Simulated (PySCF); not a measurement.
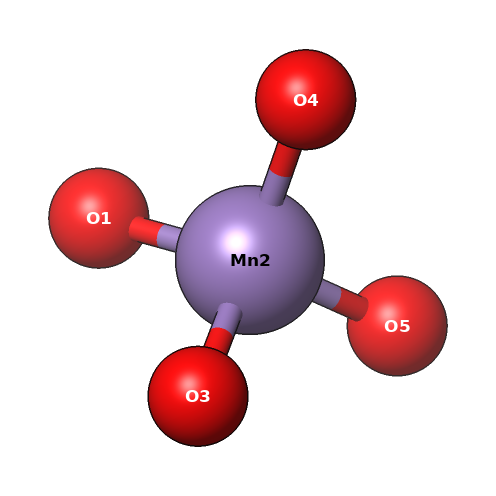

The species has charge −1 and is a spin singlet. Computed geometry: GFN2-xTB optimisation. No frequency run is at hand to confirm it as a minimum. Method: delta-SCF UKS SCAN, pcX-2 on the ionised atom, pcseg-1 elsewhere, spin-free X2C (PySCF 2.14.0).

Give the core-electron binding energies (to vacuum) of O1 1s.

```csv
atom,level,binding energy (eV)
O1,1s,531.7
```

The geometry is semi-empirical. Around Mn such bond lengths and angles can be off by a tenth of an ångström or more and by several degrees, and values that hang on the shape move with them.

The PySCF run behind this (5 atoms in its input) took 4.1 s of wall time on one thread (processor not recorded).
